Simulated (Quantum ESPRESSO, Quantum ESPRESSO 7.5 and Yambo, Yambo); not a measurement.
# Te2Mo (2H monolayer): Bethe-Salpeter spectra with Yambo

Aim: follow the lowest exciton of Te2Mo (2H monolayer) as the mesh is refined.

Program: Quantum ESPRESSO 7.5 and Yambo 5.3.0. Level of theory: PBE and many-body steps on it, plane waves. Results are calculated unless marked as measured.

**1. The structure**

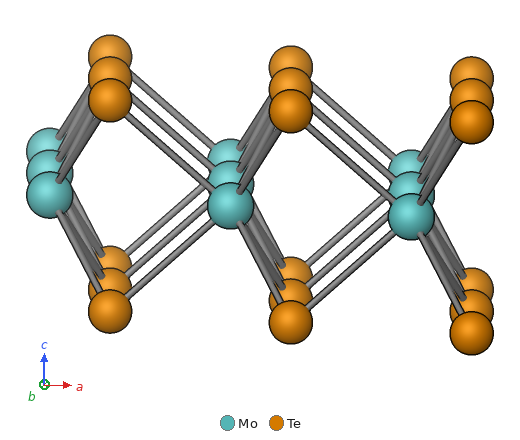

The cell as given, nearly edge on (molybdenum teal, tellurium orange). 3×3×1 cells are drawn.

The cell holds 3 atoms: 1 Mo and 2 Te. Cell: a = 3.560 Å, b = 3.560 Å, c = 17.000 Å, α = 90.0°, β = 90.0°, γ = 120.0°. Vacuum lies along c.

The structure was relaxed with PBE. The runs that relaxed it are not among those shown. Spin-orbit coupling is left out unless a step names it.

**2. Empty states on the mesh, 6×6×1 mesh, 158 bands**

This step: Quantum ESPRESSO 7.5; DFT, PBE, plane waves, norm-conserving pseudopotentials.

The sums over transitions need many empty states on a uniform mesh; this step solves for them.

Input file pw.in:

```
&control
  calculation = 'nscf'
  prefix = 'x'
  outdir = 'o'
  pseudo_dir = 'pseudo'
/
&system
  ibrav = 0
  nat = 3
  ntyp = 2
  ecutwfc = 88.0
  nbnd = 158
  force_symmorphic = .true.
/
&electrons
  conv_thr = 1e-9
  electron_maxstep = 80
  diago_full_acc = .true.
  diago_thr_init = 5e-6
/
ATOMIC_SPECIES
  Mo 95.95 Mo.upf
  Te 127.6 Te.upf
CELL_PARAMETERS angstrom
  3.5604216500 0.0000000000 0.0000000000
  -1.7802108250 3.0834155970 0.0000000000
  0.0000000000 0.0000000000 17.0000000000
ATOMIC_POSITIONS crystal
  Mo 0.3333333333 0.6666666667 0.5000000000
  Te 0.6666666667 0.3333333333 0.6064934710
  Te 0.6666666667 0.3333333333 0.3935065290
K_POINTS automatic
  6 6 1 0 0 0
```

Command:

```bash
> OMP_NUM_THREADS=1 mpirun -n 16 pw.x -nk 4 -in pw.in > pw.out
```

The log of the run:

```text
Program PWSCF v.7.5 starts

     This program is part of the open-source Quantum ESPRESSO suite
     for quantum simulation of materials; please cite
         "P. Giannozzi et al., J. Phys.:Condens. Matter 21 395502 (2009);
         "P. Giannozzi et al., J. Phys.:Condens. Matter 29 465901 (2017);
         "P. Giannozzi et al., J. Chem. Phys. 152 154105 (2020);
     in publications or presentations arising from this work. More details at

     Atomic positions and unit cell read from directory:
     o/x.save/

     Message from routine setup:
[...]
22.8117  22.8600  23.1516  23.3295  23.8069  24.4391  24.6463  24.9279
     [... 8 further rows ...]
    41.6845  41.8540  42.2030  42.3563  42.5376  42.9120  42.9138  42.9461
    43.0679  43.5327  44.0115  44.0604  44.3319  44.5426

          k = 0.0000-0.5774 0.0000 ( 17560 PWs)   bands (ev):

     [... further k-points ...]

     highest occupied, lowest unoccupied level (ev):     2.6091    3.6787

     XML data file, pseudopotentials, collected wavefunctions

=------------------------------------------------------------------------------=
   JOB DONE.
=------------------------------------------------------------------------------=
```

Run time: 21 s. Hardware: 16 MPI ranks of Arm Neoverse V2, shared host; peak memory 1.9 GiB; 5.7 min of CPU time.

Numbers from this step:

* gap: 1.070 eV
* k of the valence top: 0.3333, 0.3333, 0
* k of the conduction bottom: 0.3333, 0.3333, 0
* least direct gap: 1.070 eV
* k points computed: 7
* lowest point of the top converged band, above the valence top: 41.38 eV

On this mesh the gap is 1.070 eV.

The density comes from a self-consistent run that is not shown.

**3. Conversion and set-up**

This step: Yambo 5.3.0; conversion and set-up on PBE, plane waves, norm-conserving pseudopotentials.

The states are converted to the many-body program's format and the q mesh is built.

Command:

```bash
> (cd o/x.save; p2y > p2y.log; mv SAVE ../..); yambo > setup.log
```

The log of the run:

```text
 Yambo, version 5.3.0

 [02] CORE Variables Setup
 =========================

  [02.01] Unit cells
  ==================

  Cell kind             :  HCP
  Atoms in the cell     :  Mo  Te
  number of Mo atoms    :  1
  number of Te atoms    :  2

  List of atomic masses
  Mass of Mo    :  95.95000
  Mass of Te    :  127.6000

  List of atomic coordinates    : [cc]
  Mo1       : -0.33641E-09   3.8845       16.063      order 1
  Te1       :   3.36411   1.94227  19.48381  order 2
  Te2       :   3.36411   1.94227  12.64153  order 3

[...]
BZ  Q-points                                      :   36

 K/Q-points units:
 rlu = crystal or reduced units; cc = cartesian coordinates; iku = interal k-units

 Q [1]          [rlu]:  0.000000  0.000000  0.000000
 Q [2]          [rlu]: -0.34154E-17  0.16667       0.0000
 Q [3]          [rlu]: -0.68308E-17  0.33333       0.0000
 Q [4]          [rlu]:  0.10246E-16 -0.50000       0.0000
 Q [5]          [rlu]:  0.166667  0.166667  0.000000
 Q [6]          [rlu]:  0.166667  0.333333  0.000000
 Q [7]          [rlu]:  0.333333  0.333333  0.000000

  [03.01] X indexes
  =================

   [03.01.01] Sigma indexes
   ========================

 [06] Game Over & Game summary
```

**4. Screening and self-energy, 6×6×1 mesh, 158 bands, screening to 129.3 eV**

G0W0 replaces the xc potential by the self-energy, built once from these orbitals. Only a window of levels is corrected, while the sums run over the empty bands that the input names.

This step: G0W0 on PBE, plane waves, norm-conserving pseudopotentials.

Input file gw1.in:

```
HF_and_locXC
gw0
dyson
ppa
em1d
rim_cut
rim_w
RandQpts= 3000000
RandGvec= 100 RL
CUTGeo= "slab z"
RandGvecW= 9 RL
EXXRLvcs= 88 Ry
VXCRLvcs= 352 Ry
Chimod= "HARTREE"
% BndsRnXp
 1 | 158 |
%
NGsBlkXp= 9.5 Ry
% LongDrXp
 1 | 1 | 0 |
%
% GbndRnge
 1 | 158 |
%
DysSolver= "n"
ExtendOut
PPAPntXp= 27.21138 eV
% QPkrange
 7 | 7 | 30 | 33 |
 1 | 1 | 30 | 33 |
%
```

Command:

```bash
> OMP_NUM_THREADS=2 mpirun -n 8 yambo -F gw1.in -J gw1 -C gw1 > gw1.log
```

The log of the run:

```text
 Yambo, version 5.3.0

 [02] CORE Variables Setup
 =========================

  [... cell, symmetries and grids as in the set-up ...]

  [02.05] Energies & Occupations
  ==============================

  [X] === General ===
  [X] Electronic Temperature                        :  0.000000  0.000000 [eV K]
  [X] Bosonic    Temperature                        :  0.000000  0.000000 [eV K]
  [X] Finite Temperature mode                       : no
  [X] El. density                                   :  0.33221E+24 [cm-3]
[...]
QP @ state[ 1 ] b range                          :   30   33
  QP @ state[ 2 ] K range                          :   7   7
  QP @ state[ 2 ] b range                          :   30   33
  GF energies kind                                 : Perdew, Burke & Ernzerhof(X)+Perdew, Burke & Ernzerhof(C)
  GF WF`s kind                                     : Perdew, Burke & Ernzerhof(X)+Perdew, Burke & Ernzerhof(C)
  Xs energies kind                                 : Perdew, Burke & Ernzerhof(X)+Perdew, Burke & Ernzerhof(C)
  Xs WF`s kind                                     : Perdew, Burke & Ernzerhof(X)+Perdew, Burke & Ernzerhof(C)

 [14] Game Over & Game summary
```

Numbers from this step:

| Property | Result |
| --- | --- |
| G0W0 gap on the points computed | 1.726 eV |
| starting gap on the mesh | 1.070 eV |
| k of the valence top | 0.3333, 0.3333, 0 |
| k of the conduction bottom | 0.3333, 0.3333, 0 |
| least direct G0W0 gap on the computed points | 1.726 eV |

The gap on the mesh goes from 1.07 eV to 1.73 eV, a correction of +0.66 eV.

The gap opens by 0.656 eV; the next steps shift the empty bands rigidly by 0.656 eV. The exciton steps add spin-orbit coupling, which this shift does not hold.

**5. Empty states on the mesh, 6×6×1 mesh, 106 bands**

This step: Quantum ESPRESSO 7.5; DFT, PBE with spin-orbit coupling, plane waves, norm-conserving pseudopotentials.

Changes to pw.in since step 2:

```diff
@@ -11,4 +11,6 @@
   ecutwfc = 88.0
-  nbnd = 158
+  nbnd = 106
   force_symmorphic = .true.
+  noncolin = .true.
+  lspinorb = .true.
 /
```

Command:

```bash
> OMP_NUM_THREADS=1 mpirun -n 16 pw.x -nk 4 -in pw.in > pw.out
```

The log of the run:

```text
[banner, memory and clock lines left out]
Program PWSCF v.7.5 starts

     Atomic positions and unit cell read from directory:
     o/x.save/

     Message from routine setup:
     using ibrav=0 with symmetry is DISCOURAGED, use correct ibrav instead

     bravais-lattice index     =            0
     lattice parameter (alat)  =       6.7282  a.u.
     unit-cell volume          =    1259.4445 (a.u.)^3
     number of atoms/cell      =            3
     number of atomic types    =            2
     number of electrons       =        62.00
[...]
17.3371  17.3373

          k = 0.0000 0.3849 0.0000 ( 17548 PWs)   bands (ev):

  -156.3879-156.3879-156.3879-156.3879-113.2044-113.2044-113.2043-113.2043
  -103.5199-103.5199-103.5199-103.5199-103.4730-103.4730-103.4730-103.4730
[...]
12.7857  12.7857  13.5581  13.5581  14.3454  14.3454  14.5311  14.5311
    14.9134  14.9134  15.6899  15.6899  16.1563  16.1563  16.1956  16.1956
    16.3284  16.3285

          k = 0.0000-0.5774 0.0000 ( 17560 PWs)   bands (ev):

     [... further k-points ...]

     highest occupied, lowest unoccupied level (ev):     2.7424    3.6784

     XML data file, pseudopotentials, collected wavefunctions
```

Wall time 17 s (16 MPI ranks); peak memory 2.3 GiB; 4.5 min of CPU time.

Numbers from this step:

```yaml
gap: 0.9360 eV
k_of_the_valence_top: 0.3333, 0.3333, 0
k_of_the_conduction_bottom: 0.3333, 0.3333, 0
least_direct_gap: 0.9360 eV
k_points_computed: 7
lowest_point_of_the_top_converged_band_above_the_valence_top: 12.40 eV
```

On this mesh the gap is 0.936 eV.

The density comes from a self-consistent run that is not shown, made with spin-orbit coupling and fully relativistic files.

**6. Conversion and set-up**

This step: Yambo 5.3.0; conversion and set-up on PBE with spin-orbit coupling, plane waves, norm-conserving pseudopotentials.

Command:

```bash
> (cd o/x.save; p2y > p2y.log; mv SAVE ../..); yambo > setup.log
```

The log of the run:

```text
 Yambo, version 5.3.0

 [02] CORE Variables Setup
 =========================

  [02.01] Unit cells
  ==================

  Cell kind             :  HCP
  Atoms in the cell     :  Mo  Te
  number of Mo atoms    :  1
  number of Te atoms    :  2

  List of atomic masses
  Mass of Mo    :  95.95000
  Mass of Te    :  127.6000

  List of atomic coordinates    : [cc]
  Mo1       : -0.33641E-09   3.8845       16.063      order 1
  Te1       :   3.36411   1.94227  19.48381  order 2
  Te2       :   3.36411   1.94227  12.64153  order 3

[...]
BZ  Q-points                                      :   36

 K/Q-points units:
 rlu = crystal or reduced units; cc = cartesian coordinates; iku = interal k-units

 Q [1]          [rlu]:  0.000000  0.000000  0.000000
 Q [2]          [rlu]: -0.34154E-17  0.16667       0.0000
 Q [3]          [rlu]: -0.68308E-17  0.33333       0.0000
 Q [4]          [rlu]:  0.10246E-16 -0.50000       0.0000
 Q [5]          [rlu]:  0.166667  0.166667  0.000000
 Q [6]          [rlu]:  0.166667  0.333333  0.000000
 Q [7]          [rlu]:  0.333333  0.333333  0.000000

  [03.01] X indexes
  =================

   [03.01.01] Sigma indexes
   ========================

 [06] Game Over & Game summary
```

(Continued in part 2 of 4.)

[Paths, hosts, dates, memory and timing lines, banners, echoed tables and standing remarks are left out of the program output.]

[Logs are printed without paths, hosts, clocks, repeated set-up lines and the standing remarks that a program may print on its own settings, such as how far it seeks lower states.]

[Runs of the session that timed out or met a known fault of the program may be left out.]

[Hosts, paths, dates, database ids (printed as entryN), source tags and the programs' standing remarks are cut or masked in the printed files.]
